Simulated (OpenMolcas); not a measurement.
# CCSD(T)/pc-0 (electric field -0.001 a.u., field axis x) run of SiNH4Cl (SMILES N[SiH2]Cl)

What is the energy change on altering one bond length of SiNH4Cl at CCSD(T)/pc-0 (electric field -0.001 a.u., field axis x)? 

The calculation is run with OpenMolcas 26.06.

12 further runs of the same task are left out: 1 that didn't finish, 11 set aside as unsound or not needed.

## (1) The system as given

The species is SiNH4Cl (7 atoms), meant as a singlet with charge 0. As SMILES, `N[SiH2]Cl`. The coordinates come from a GFN2-xTB relaxation. This is one conformer, not always the lowest.

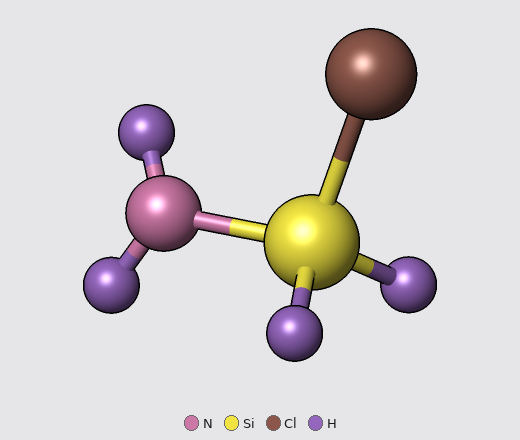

The structure, seen from a chosen angle (nitrogen pink, silicon yellow, chlorine brown, hydrogen purple).

## (2) The energy at CCSD(T)/pc-0 (electric field -0.001 a.u., field axis x)

File run.inp:

```
&GATEWAY
  XBAS
  N.pc-0
  Si.pc-0
  Cl.pc-0
  H.pc-0
  End of Basis
  ZMAT
  N1
  Si2 1 1.716511
  Cl3 2 2.013898 1 105.18535
  H4 1 1.005332 2 120.11059 3 -175.59844
  H5 1 1.007258 4 110.61318 2 147.23041
  H6 2 1.465062 1 116.13018 4 66.74137
  H7 2 1.456891 6 111.73674 1 122.51829
  End of ZMAT

&SEWARD

&FFPT
  DIPOLE
  X 0.001

&SCF
  PRORBITALS = 1

&RASSCF
  FILEORB = $Project.ScfOrb
  SPIN = 1
  NACTEL = 0 0 0
  INACTIVE = 21
  RAS2 = 0
  OUTORBITALS = Canonical
  ORBLISTING = NoCore

&MOTRA
  JOBIPH
  FROZEN = 11

&CCSDT
  CCT
  TRIPLES = 2
  ITERATIONS = 50
  EXTRAPOLATION = 5 4
```

Command:

```sh
$ export MOLCAS_MEM=1860
$ pymolcas run.inp > run.log
```

Output:

```text
--- Start Module: gateway ---
[...]
--- Stop Module: gateway /rc=_RC_ALL_IS_WELL_ ---
[...]
      Basis functions           43
[...]
       Convergence after  10 Iterations
[...]
::    Total SCF energy                               -804.7047720148
[...]
      Total spin, S                                     0.0000000000
[...]
      Number of active orbitals                  0
[...]
      Spin quantum number                      0.0
[...]
      Active orbitals                            0
[...]
      Number of CSFs                             1
[...]
      Number of root(s) required                 1
[...]
      Convergence after  4 iterations
[...]
      Natural orbitals and occupation numbers for root  1
      ************************************************************************************************************************
      *                                                    Final results                                                     *
      ************************************************************************************************************************
[...]
::    RASSCF root number  1 Total energy:   -804.70477201
[...]
      Total electronic charge=   42.000000
      Total            charge=   -0.000000
[...]
      Dipole Moment (debye):
      Origin of the operator (angstrom)=    0.8212   -0.0052    1.6054
                   X= -3.0884E+00               Y= -1.0194E+00               Z= -1.2714E+00           Total=  3.4920E+00
      Quadrupole Moment (debye*angstrom):
[...]
--- Start Module: motra ---
[...]
      *** WARNING: Default frozen orbitals is overwritten by user input.
      *** Default values:   8
[...]
--- Stop Module: motra /rc=_RC_ALL_IS_WELL_ ---
--- Start Module: ccsdt ---
[...]
      Convergence after                    13  Iterations
      Total energy (diff) :    -804.90602385      -0.00000006
[...]
 METHOD                       : CCSD+T(CCSD)+<T3(1)WT1> = CCSD(T)
[...]
       CCSD     =      -804.9060238463948
[...]
--- Stop Module: ccsdt /rc=_RC_ALL_IS_WELL_ ---
[...]
```

Run time: 5.7 s. Hardware: 1 thread of Arm Neoverse N1, shared host; peak memory 0.38 GiB.

## (3) The distorted shape

File run.inp:

```
* ClH4NSi CCSD(T)
>>> EXPORT MOLCAS_PRINT=2
&GATEWAY
XBAS
N.pc-0
Si.pc-0
Cl.pc-0
H.pc-0
End of Basis
ZMAT
N1
Si2 1 1.716511
Cl3 2 2.013898 1 105.18535
H4 1 1.005332 2 120.11059 3 -175.59844
H5 1 1.007258 4 110.61318 2 147.23041
H6 2 1.465062 1 116.13018 4 66.74137
H7 2 1.6026 6 111.73676 1 122.51829
End of ZMAT
&SEWARD
&FFPT
DIPOLE
X 0.001
&SCF
PRORBITALS
1
&RASSCF
FILEORB
$Project.ScfOrb
SPIN
1
NACTEL
0 0 0
INACTIVE
21
RAS2
0
OUTORBITALS
Canonical
ORBLISTING
NoCore
&MOTRA
JOBIPH
FROZEN
11
&CCSDT
CCT
TRIPLES
2
ITERATIONS
50
EXTRAPOLATION
5 4
```

Command:

```sh
$ export MOLCAS_MEM=1860
$ pymolcas run.inp > run.log
```

Output:

```text
--- Start Module: gateway ---
[...]
--- Stop Module: gateway /rc=_RC_ALL_IS_WELL_ ---
[...]
      Basis functions           43
[...]
       Convergence after  10 Iterations
[...]
::    Total SCF energy                               -804.7002696104
[...]
      Total spin, S                                     0.0000000000
[...]
      Number of active orbitals                  0
[...]
      Spin quantum number                      0.0
[...]
      Active orbitals                            0
[...]
      Number of CSFs                             1
[...]
      Number of root(s) required                 1
[...]
      Convergence after  4 iterations
[...]
      Natural orbitals and occupation numbers for root  1
      ************************************************************************************************************************
      *                                                    Final results                                                     *
      ************************************************************************************************************************
[...]
::    RASSCF root number  1 Total energy:   -804.70026961
[...]
      Total electronic charge=   42.000000
      Total            charge=   -0.000000
[...]
      Dipole Moment (debye):
      Origin of the operator (angstrom)=    0.8204   -0.0037    1.6059
                   X= -2.9800E+00               Y= -1.2257E+00               Z= -1.3365E+00           Total=  3.4884E+00
      Quadrupole Moment (debye*angstrom):
[...]
--- Start Module: motra ---
[...]
      *** WARNING: Default frozen orbitals is overwritten by user input.
      *** Default values:   8
[...]
--- Stop Module: motra /rc=_RC_ALL_IS_WELL_ ---
--- Start Module: ccsdt ---
[...]
      Convergence after                    13  Iterations
      Total energy (diff) :    -804.90351847      -0.00000007
[...]
 METHOD                       : CCSD+T(CCSD)+<T3(1)WT1> = CCSD(T)
[...]
       CCSD     =      -804.9035184732610
[...]
--- Stop Module: ccsdt /rc=_RC_ALL_IS_WELL_ ---
[...]
```

It took 5.7 s on 1 thread of Arm Neoverse N1, shared host; peak memory 0.38 GiB.

## (4) Results

At CCSD(T)/pc-0 (electric field -0.001 a.u., field axis x), 11 core orbitals frozen:

| quantity | value |
| --- | --- |
| first shape: total energy | -804.90966 Eh |
| first shape: dipole moment (mean-field density) | 3.49 D |
| first shape: HOMO–LUMO gap (Hartree–Fock orbitals) | 15.98 eV |
| first shape: correlation energy (11 core orbitals frozen) | -204.9 mEh |
| first shape: (T) correction | -3.64 mEh |
| distorted shape: total energy | -804.90727 Eh |
| distorted shape: dipole moment (mean-field density) | 3.49 D |
| distorted shape: HOMO–LUMO gap (Hartree–Fock orbitals) | 15.65 eV |
| distorted shape: correlation energy (11 core orbitals frozen) | -207.0 mEh |
| distorted shape: (T) correction | -3.75 mEh |
| energy change with the Si2–H7 bond stretched from 1.457 to 1.603 Å | 0.065 eV |

With the Si2–H7 bond stretched from 1.457 to 1.603 Å the energy rises by 0.07 eV (1.5 kcal/mol). The first shape isn't relaxed at this level, so the change isn't measured from a minimum. The triples (first shape) make up 1.8 % of the correlation energy. The triples (distorted shape) make up 1.8 % of the correlation energy.
